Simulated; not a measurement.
## Nudged elastic band of BNH$_{6}$

BNH$_{6}$, computed with RKS PBE0/def2-SVP.

It belongs to a series of runs on one base structure; here: band between the two ends.

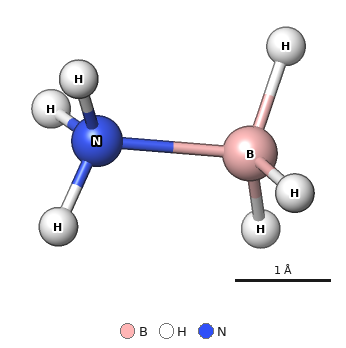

Figure 1. The starting structure (ball-and-stick view, seen at a tilt).

## Summary

```json
{"quantity": "outcome", "value": "converged"}
{"quantity": "highest image above the start", "value": "1.612 eV"}
{"quantity": "highest image above the end", "value": "1.448 eV"}
{"quantity": "hardware", "value": "1 thread of Arm Neoverse V1, 24 GiB of memory available, shared host"}
{"quantity": "wall time", "value": "3.9 min"}
{"quantity": "peak memory", "value": "0.086 GiB"}
```

Whether the highest image is a saddle point, and of what order, was not checked.

## The input
```yaml
crystal:
  periodic: [false, false, false]
  atoms:
    - { symbol: B, position_ang: [0.041439, -0.134046, 0.163297] }
    - { symbol: H, position_ang: [0.252604, 0.633472, 1.093506] }
    - { symbol: H, position_ang: [0.941423, -0.14176, -0.666479] }
    - { symbol: H, position_ang: [-1.068613, 0.008163, -0.333117] }
    - { symbol: "N", position_ang: [0.0376, -1.62982, 0.824015] }
    - { symbol: H, position_ang: [-0.128197, -2.343719, 0.114083] }
    - { symbol: H, position_ang: [0.931482, -1.836749, 1.270409] }
    - { symbol: H, position_ang: [-0.691939, -1.719143, 1.531685] }
basis:
  gaussian: { orbitals: def2-SVP }
hamiltonian:
  xc: pbe0
neb:
  order_check: false
  images: 9
  f_tol: 0.05
  max_iterations: 60
  final_atoms:
    - { symbol: B, position_ang: [0.15736806, -0.60963606, -0.82132968] }
    - { symbol: H, position_ang: [-0.47141275, -0.21925292, 3.38415011] }
    - { symbol: H, position_ang: [1.16039276, 0.00699572, -1.10463622] }
    - { symbol: H, position_ang: [-0.89720359, -0.39683134, -1.37751548] }
    - { symbol: "N", position_ang: [0.21870836, -1.58763109, 0.16387717] }
    - { symbol: H, position_ang: [-0.57761767, -2.1476005, 0.44135016] }
    - { symbol: H, position_ang: [1.06888098, -1.82444256, 0.65968506] }
    - { symbol: H, position_ang: [-0.34331714, -0.38520325, 2.65181789] }
  initial_path:
    images:
      - { positions_ang: [[0.041439, -0.134046, 0.163297], [0.252604, 0.633472, 1.093506], [0.941423, -0.14176, -0.666479], [-1.068613, 0.008163, -0.333117], [0.0376, -1.62982, 0.824015], [-0.128197, -2.343719, 0.114083], [0.931482, -1.836749, 1.270409], [-0.691939, -1.719143, 1.531685]] }
      - { positions_ang: [[0.02358582, -0.10995692, 0.12707694], [0.19744256, 0.51069795, 1.17913316], [0.94753939, -0.10958644, -0.65919032], [-1.07222763, -0.00786267, -0.38552205], [0.05344564, -1.65373352, 0.77931404], [-0.17767685, -2.38313274, 0.11043931], [0.88592767, -1.85991926, 1.30825062], [-0.5422376, -1.5501084, 1.5378973]] }
      - { positions_ang: [[0.00573264, -0.08586784, 0.09085687], [0.14228113, 0.38792389, 1.26476032], [0.95365579, -0.07741288, -0.65190165], [-1.07584226, -0.02388834, -0.43792709], [0.06929128, -1.67764703, 0.73461309], [-0.22715669, -2.42254648, 0.10679561], [0.84037334, -1.88308952, 1.34609225], [-0.39253621, -1.3810738, 1.5441096]] }
      - { positions_ang: [[-0.01212054, -0.06177876, 0.05463681], [0.08711969, 0.26514984, 1.35038748], [0.95977218, -0.04523932, -0.64461297], [-1.0794569, -0.03991401, -0.49033214], [0.08513691, -1.70156055, 0.68991213], [-0.27663654, -2.46196023, 0.10315192], [0.794819, -1.90625978, 1.38393387], [-0.24283481, -1.2120392, 1.55032189]] }
      - { positions_ang: [[-0.02997371, -0.03768968, 0.01841675], [0.03195825, 0.14237579, 1.43601465], [0.96588857, -0.01306575, -0.6373243], [-1.08307153, -0.05593968, -0.54273719], [0.10098255, -1.72547407, 0.64521118], [-0.32611639, -2.50137397, 0.09950822], [0.74926467, -1.92943004, 1.4217755], [-0.09313342, -1.0430046, 1.55653419]] }
      - { positions_ang: [[-0.04782689, -0.0136006, -0.01780331], [-0.02320318, 0.01960173, 1.52164181], [0.97200496, 0.01910781, -0.63003562], [-1.08668616, -0.07196535, -0.59514224], [0.11682819, -1.74938758, 0.60051022], [-0.37559623, -2.54078771, 0.09586453], [0.70371034, -1.95260031, 1.45961712], [0.05656798, -0.87397, 1.56274649]] }
      - { positions_ang: [[-0.0067879, -0.13280769, -0.17850859], [-0.1128451, -0.0281692, 1.89414347], [1.00968252, 0.01668539, -0.72495574], [-1.04878965, -0.13693855, -0.75161688], [0.13720422, -1.71703628, 0.51318361], [-0.41600052, -2.46215027, 0.16496165], [0.77674447, -1.92696876, 1.29963071], [-0.02340905, -0.77621665, 1.78056077]] }
      - { positions_ang: [[0.03425109, -0.25201478, -0.33921386], [-0.20248701, -0.07594013, 2.26664513], [1.04736008, 0.01426297, -0.81987586], [-1.01089313, -0.20191175, -0.90809153], [0.15758026, -1.68468498, 0.425857], [-0.45640481, -2.38351283, 0.23405878], [0.8497786, -1.90133721, 1.1396443], [-0.10338607, -0.6784633, 1.99837505]] }
      - { positions_ang: [[0.07529008, -0.37122187, -0.49991913], [-0.29212893, -0.12371106, 2.63914679], [1.08503764, 0.01184056, -0.91479598], [-0.97299662, -0.26688495, -1.06456618], [0.17795629, -1.65233369, 0.33853039], [-0.4968091, -2.30487538, 0.30315591], [0.92281272, -1.87570566, 0.97965788], [-0.1833631, -0.58070995, 2.21618933]] }
      - { positions_ang: [[0.11632907, -0.49042896, -0.6606244], [-0.38177084, -0.17148199, 3.01164845], [1.1227152, 0.00941814, -1.0097161], [-0.93510011, -0.33185814, -1.22104083], [0.19833233, -1.61998239, 0.25120378], [-0.53721338, -2.22623794, 0.37225303], [0.99584685, -1.85007411, 0.81967147], [-0.26334012, -0.4829566, 2.43400361]] }
      - { positions_ang: [[0.15736806, -0.60963606, -0.82132968], [-0.47141275, -0.21925292, 3.38415011], [1.16039276, 0.00699572, -1.10463622], [-0.89720359, -0.39683134, -1.37751548], [0.21870836, -1.58763109, 0.16387717], [-0.57761767, -2.1476005, 0.44135016], [1.06888098, -1.82444256, 0.65968506], [-0.34331714, -0.38520325, 2.65181789]] }
```

Launch command:
```bash
dft run input.yaml --threads 1 --pin off --max-ram 2048MiB --backend cpu --events-out ev --progress --plain --runs-dir out
```

## What the program printed
```
Engine: dft, aarch64-unknown-linux-gnu
Functional definition: PBE0
  parameter a = 0.25
  parameter kappa = 0.804
  parameter beta = 0.06672455060314922
  exchange = (1 - a)*pbe_x(kappa = kappa, mu = beta*pi^2/3) + a*exact_x
  correlation = pbe_c(beta = beta)
647 factors; integrals over basis functions are off by at most 3.6e-4 eV
mean field evaluation 1: about -2255.7343 eV, gradient 4.0e1 eV
mean field evaluation 2: about -2255.2629 eV, gradient 4.4e1 eV
mean field evaluation 4: about -2259.6594 eV, gradient 9.8e-1 eV
mean field evaluation 8: about -2259.6605 eV, gradient 2.1e-3 eV
mean field -2259.66053084 eV, -83.0409928555 hartree, gradient 2.2e-5 eV, S^2 0.000000; 0 other end points of the search recorded, 0 dependent functions left out
the calculation of the forces begins
reference -2259.66055401 eV, -83.0409937070 hartree; 9, 9 occupied and 49, 49 virtual orbitals, 647 factors
645 factors; integrals over basis functions are off by at most 7.2e-4 eV
mean field evaluation 16: about -2259.4942 eV, gradient 1.4e0 eV
mean field -2259.49699346 eV, -83.0349829677 hartree, gradient 3.2e-5 eV, S^2 0.000000; 0 other end points of the search recorded, 0 dependent functions left out
[... from here on the field's lines of each further geometry are left out, up to the last ...]
NEB iter   1: max|band force component| = 6.788e0 eV/Å  barrier→ = 4.6852 eV  barrier← = 4.5216 eV  Δτ_max = 0.1980 Å  (234 SCF iters)
NEB iter   2: max|band force component| = 5.700e0 eV/Å  barrier→ = 3.2657 eV  barrier← = 3.1021 eV  Δτ_max = 0.2000 Å  (220 SCF iters)
NEB iter   3: max|band force component| = 3.790e0 eV/Å  barrier→ = 2.2887 eV  barrier← = 2.1252 eV  Δτ_max = 0.2000 Å  (220 SCF iters)
NEB iter   4: max|band force component| = 2.754e0 eV/Å  barrier→ = 2.0273 eV  barrier← = 1.8638 eV  Δτ_max = 0.2000 Å  (207 SCF iters)
NEB iter   5: max|band force component| = 2.408e0 eV/Å  barrier→ = 1.9868 eV  barrier← = 1.8232 eV  Δτ_max = 0.1695 Å  (211 SCF iters)
NEB iter   6: max|band force component| = 1.355e0 eV/Å  barrier→ = 1.7391 eV  barrier← = 1.5756 eV  Δτ_max = 0.1956 Å  (205 SCF iters)
NEB iter   7: max|band force component| = 2.101e0 eV/Å  barrier→ = 1.6385 eV  barrier← = 1.4750 eV  Δτ_max = 0.1011 Å  (210 SCF iters)
NEB iter   8: max|band force component| = 5.676e-1 eV/Å  barrier→ = 1.5955 eV  barrier← = 1.4320 eV  Δτ_max = 0.1982 Å  (193 SCF iters)
NEB iter   9: max|band force component| = 1.380e0 eV/Å  barrier→ = 1.2476 eV  barrier← = 1.0840 eV  Δτ_max = 0.1004 Å  (203 SCF iters)
NEB iter  10: max|band force component| = 1.904e0 eV/Å  barrier→ = 1.2903 eV  barrier← = 1.1267 eV  Δτ_max = 0.0501 Å  (193 SCF iters)
NEB iter  11: max|band force component| = 1.217e0 eV/Å  barrier→ = 1.3118 eV  barrier← = 1.1482 eV  Δτ_max = 0.0516 Å  (192 SCF iters)
NEB iter  12: max|band force component| = 1.310e0 eV/Å  barrier→ = 1.3274 eV  barrier← = 1.1639 eV  CI = image 5  Δτ_max = 0.0993 Å  (185 SCF iters)
NEB iter  13: max|band force component| = 1.479e0 eV/Å  barrier→ = 1.5906 eV  barrier← = 1.4271 eV  CI = image 5  Δτ_max = 0.0498 Å  (194 SCF iters)
NEB iter  14: max|band force component| = 1.291e0 eV/Å  barrier→ = 1.6374 eV  barrier← = 1.4739 eV  CI = image 5  Δτ_max = 0.1003 Å  (186 SCF iters)
NEB iter  15: max|band force component| = 6.095e-1 eV/Å  barrier→ = 1.6013 eV  barrier← = 1.4378 eV  CI = image 5  Δτ_max = 0.2000 Å  (188 SCF iters)
NEB iter  16: max|band force component| = 3.983e-1 eV/Å  barrier→ = 1.6444 eV  barrier← = 1.4809 eV  CI = image 5  Δτ_max = 0.0629 Å  (195 SCF iters)
NEB iter  17: max|band force component| = 4.222e-1 eV/Å  barrier→ = 1.6158 eV  barrier← = 1.4522 eV  CI = image 5  Δτ_max = 0.0316 Å  (186 SCF iters)
NEB iter  18: max|band force component| = 1.233e-1 eV/Å  barrier→ = 1.6132 eV  barrier← = 1.4497 eV  CI = image 5  Δτ_max = 0.0144 Å  (185 SCF iters)
NEB iter  19: max|band force component| = 5.870e-2 eV/Å  barrier→ = 1.6128 eV  barrier← = 1.4493 eV  CI = image 5  Δτ_max = 0.0167 Å  (179 SCF iters)
NEB iter  20: max|band force component| = 6.731e-2 eV/Å  barrier→ = 1.6121 eV  barrier← = 1.4485 eV  CI = image 5  Δτ_max = 0.0083 Å  (171 SCF iters)
the calculation of the forces begins
reference -2259.48994765 eV, -83.0347240388 hartree; 9, 9 occupied and 49, 49 virtual orbitals, 645 factors
648 factors; integrals over basis functions are off by at most 7.2e-4 eV
mean field evaluation 1248: about -2258.0489 eV, gradient 3.5e-3 eV
mean field -2258.04885488 eV, -82.9817648564 hartree, gradient 2.9e-5 eV, S^2 0.000000; 1 other end points of the search recorded, 0 dependent functions left out
the calculation of the forces begins
reference -2258.04887751 eV, -82.9817656880 hartree; 9, 9 occupied and 49, 49 virtual orbitals, 648 factors
NEB iter  21: max|band force component| = 4.122e-2 eV/Å  barrier→ = 1.6117 eV  barrier← = 1.4481 eV  CI = image 5  Δτ_max = 0.0000 Å  (360 SCF iters)
```

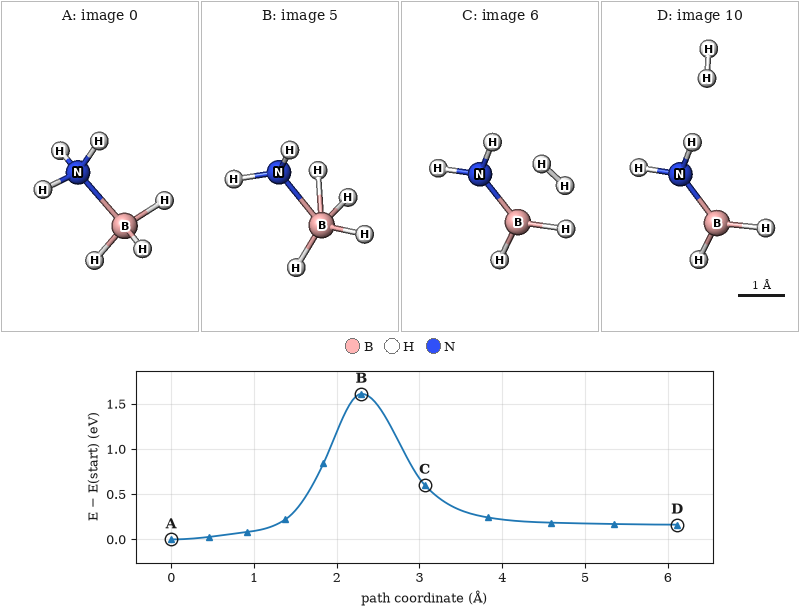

Figure 2. Images of the last band (counted from 0; ball-and-stick, seen at a tilt) above the energy along the path; the line is a cubic interpolation that uses the forces. The highest image is number 5, 1.612 eV above the start and 1.448 eV above the end (the climbing image); the end lies 0.164 eV above the start. The path is 6.11 Å long. The band converged in 21 iterations.

```
Total energy: -2258.04887751 eV, -82.9817656880 hartree
Atom 0 at     0.022695    -0.354543     0.116349 Å, force    -0.031075    -0.000066     0.037645 eV/Å
Atom 1 at    -0.214752     0.325765     1.295485 Å, force     0.002887    -0.015773    -0.019227 eV/Å
Atom 2 at     1.066245     0.133800    -0.257329 Å, force     0.003408    -0.002076     0.008108 eV/Å
Atom 3 at    -0.991455    -0.133305    -0.507555 Å, force     0.004883     0.004740    -0.006726 eV/Å
Atom 4 at     0.122311    -1.801031     0.709373 Å, force     0.039658     0.004422     0.017881 eV/Å
Atom 5 at    -0.600059    -2.460849     0.448978 Å, force    -0.007128     0.005404     0.000777 eV/Å
Atom 6 at     1.040975    -2.226654     0.729284 Å, force    -0.007075    -0.013753    -0.015892 eV/Å
Atom 7 at    -0.130161    -0.646785     1.462815 Å, force    -0.005558     0.017100    -0.022566 eV/Å
Dipole moment:     0.027846    -0.403303     0.212788 e Å
this run last wrote the band of iteration 21 to [file]
```

## The last band as extended XYZ (Å, eV, eV/Å)
```
8
Properties=species:S:1:pos:R:3:forces:R:3 image=0 energy=-2259.66053
B     0.0414   -0.1340    0.1633   -0.0095   0.0194   0.0096
H     0.2526    0.6335    1.0935    0.0014   0.0001   0.0062
H     0.9414   -0.1418   -0.6665    0.0068  -0.0147   0.0002
H    -1.0686    0.0082   -0.3331   -0.0053  -0.0079  -0.0015
N     0.0376   -1.6298    0.8240    0.0098   0.0240  -0.0284
H    -0.1282   -2.3437    0.1141   -0.0022  -0.0116   0.0036
H     0.9315   -1.8367    1.2704    0.0025  -0.0076   0.0047
H    -0.6919   -1.7191    1.5317   -0.0037  -0.0016   0.0057
8
Properties=species:S:1:pos:R:3:forces:R:3 image=1 energy=-2259.63255
B     0.0353   -0.1315    0.1585    0.0000  -0.0002   0.0013
H     0.0799    0.6470    1.1020    0.0402   0.0023   0.0006
H     1.0304   -0.0812   -0.5523   -0.0182  -0.0189  -0.0308
H    -1.0103   -0.0592   -0.4738   -0.0207   0.0105   0.0316
N     0.0439   -1.6313    0.8270   -0.0010   0.0020   0.0009
H    -0.3191   -2.3301    0.1785    0.0435  -0.0051  -0.0248
H     0.9880   -1.9149    1.0895   -0.0011   0.0230   0.0433
H    -0.5324   -1.6623    1.6681   -0.0425  -0.0136  -0.0222
8
Properties=species:S:1:pos:R:3:forces:R:3 image=2 energy=-2259.57778
B    -0.0084   -0.1374    0.1363    0.0012   0.0080   0.0069
H    -0.1478    0.6423    1.0689    0.0359   0.0351  -0.0110
H     1.0433    0.0245   -0.4668   -0.0122  -0.0292  -0.0340
H    -0.9844   -0.1769   -0.6001   -0.0161   0.0009   0.0221
N     0.0890   -1.6314    0.8405   -0.0083   0.0058   0.0122
H    -0.4356   -2.3360    0.3229    0.0347   0.0079  -0.0400
H     1.0532   -1.9553    0.9118    0.0055   0.0322   0.0300
H    -0.2935   -1.5936    1.7840   -0.0408  -0.0607   0.0138
8
Properties=species:S:1:pos:R:3:forces:R:3 image=3 energy=-2259.43891
B    -0.0002   -0.1527    0.1154   -0.0131   0.0818   0.0086
H    -0.2567    0.5245    1.1077    0.0042   0.2056  -0.1314
H     1.0927    0.1149   -0.3543   -0.0035  -0.0377  -0.1163
H    -0.9294   -0.1765   -0.6741    0.0459  -0.0153  -0.1023
N     0.1003   -1.6642    0.7956   -0.0056   0.1420   0.0444
H    -0.5764   -2.3534    0.4690    0.0052   0.1019  -0.0240
H     1.0261   -2.0916    0.8046   -0.0222   0.0953  -0.0345
H    -0.1405   -1.3646    1.7336   -0.0109  -0.5734   0.3555
8
Properties=species:S:1:pos:R:3:forces:R:3 image=4 energy=-2258.81902
B     0.0036   -0.2129    0.1132   -0.0962   0.6565   0.0388
H    -0.2436    0.4048    1.1867    0.0266   0.3170  -0.3846
H     1.0843    0.1318   -0.3057    0.0678  -0.0179  -0.2539
H    -0.9736   -0.1667   -0.5988    0.0217  -0.0158  -0.2562
N     0.1161   -1.7296    0.7675   -0.0204   0.2979   0.1805
H    -0.5890   -2.4143    0.5028   -0.0669   0.2636   0.2073
H     1.0386   -2.1570    0.8092   -0.0724   0.2292   0.1566
H    -0.1205   -1.0197    1.5224    0.1399  -1.7307   0.3114
8
Properties=species:S:1:pos:R:3:forces:R:3 image=5 energy=-2258.04886
B     0.0227   -0.3545    0.1163   -0.0311  -0.0001   0.0376
H    -0.2148    0.3258    1.2955    0.0029  -0.0158  -0.0192
H     1.0662    0.1338   -0.2573    0.0034  -0.0021   0.0081
H    -0.9915   -0.1333   -0.5076    0.0049   0.0047  -0.0067
N     0.1223   -1.8010    0.7094    0.0397   0.0044   0.0179
H    -0.6001   -2.4608    0.4490   -0.0071   0.0054   0.0008
H     1.0410   -2.2267    0.7293   -0.0071  -0.0138  -0.0159
H    -0.1302   -0.6468    1.4628   -0.0056   0.0171  -0.0226
8
Properties=species:S:1:pos:R:3:forces:R:3 image=6 energy=-2259.05668
B     0.0656   -0.5481   -0.0892    0.0849  -0.3041  -0.3351
H    -0.2774    0.4117    1.6864   -0.0864   0.1945   0.4400
H     1.0492    0.1493   -0.2003    0.0118  -0.0608   0.0132
H    -1.0121   -0.1357   -0.4559    0.0080  -0.0670  -0.0182
N     0.1980   -1.8867    0.3162    0.0740  -0.1056  -0.4699
H    -0.5860   -2.5205    0.3700   -0.0040  -0.0821   0.0066
H     1.0780   -2.2869    0.6077    0.0268  -0.0821  -0.0334
H    -0.1996   -0.3466    1.7625   -0.1151   0.5072   0.3968
8
Properties=species:S:1:pos:R:3:forces:R:3 image=7 energy=-2259.41693
B     0.0866   -0.5991   -0.2548    0.0100  -0.0248  -0.0502
H    -0.3719    0.5394    2.2306   -0.0206   0.0472   0.1041
H     1.0597    0.1186   -0.2912    0.0084  -0.0189  -0.0294
H    -1.0125   -0.1886   -0.5497    0.0056  -0.0190  -0.0318
N     0.2347   -1.9262    0.1314    0.0028  -0.0093  -0.0261
H    -0.5400   -2.5737    0.1948    0.0050  -0.0123  -0.0180
H     1.1220   -2.3276    0.4054    0.0047  -0.0125  -0.0236
H    -0.2630   -0.2063    2.1308   -0.0159   0.0497   0.0750
8
Properties=species:S:1:pos:R:3:forces:R:3 image=8 energy=-2259.47492
B     0.1069   -0.6058   -0.4519    0.0009  -0.0016  -0.0082
H    -0.4662    0.4219    2.8323   -0.0026  -0.0015   0.0210
H     1.0751    0.1146   -0.5342    0.0020  -0.0025  -0.0110
H    -0.9930   -0.2387   -0.7965    0.0018  -0.0023  -0.0109
N     0.2609   -1.8875    0.0594    0.0001   0.0006  -0.0010
H    -0.5044   -2.5430    0.1531   -0.0004   0.0012   0.0010
H     1.1513   -2.2603    0.3632   -0.0004   0.0015   0.0010
H    -0.3149   -0.1649    2.3720   -0.0015   0.0045   0.0081
8
Properties=species:S:1:pos:R:3:forces:R:3 image=9 energy=-2259.48992
B     0.1263   -0.5891   -0.6484   -0.0002  -0.0005  -0.0039
H    -0.4690    0.0912    3.1710    0.0000  -0.0052   0.0060
H     1.1037    0.1033   -0.8169    0.0011  -0.0012  -0.0066
H    -0.9527   -0.2946   -1.1091    0.0011  -0.0011  -0.0062
N     0.2452   -1.7530    0.0998    0.0008   0.0023   0.0018
H    -0.5280   -2.3822    0.2742   -0.0015   0.0038   0.0032
H     1.1179   -2.0634    0.5077   -0.0011   0.0032   0.0033
H    -0.3275   -0.2759    2.5191   -0.0001  -0.0012   0.0025
8
Properties=species:S:1:pos:R:3:forces:R:3 image=10 energy=-2259.49699
B     0.1574   -0.6096   -0.8213    0.0009   0.0077  -0.0278
H    -0.4714   -0.2193    3.3841    0.0018  -0.0047  -0.0068
H     1.1604    0.0070   -1.1046   -0.0205  -0.0199   0.0186
H    -0.8972   -0.3968   -1.3775    0.0226  -0.0122   0.0251
N     0.2187   -1.5876    0.1639   -0.0014   0.0095  -0.0048
H    -0.5776   -2.1476    0.4414    0.0020   0.0083  -0.0057
H     1.0689   -1.8244    0.6597   -0.0035   0.0073  -0.0067
H    -0.3433   -0.3852    2.6518   -0.0019   0.0042   0.0082
```
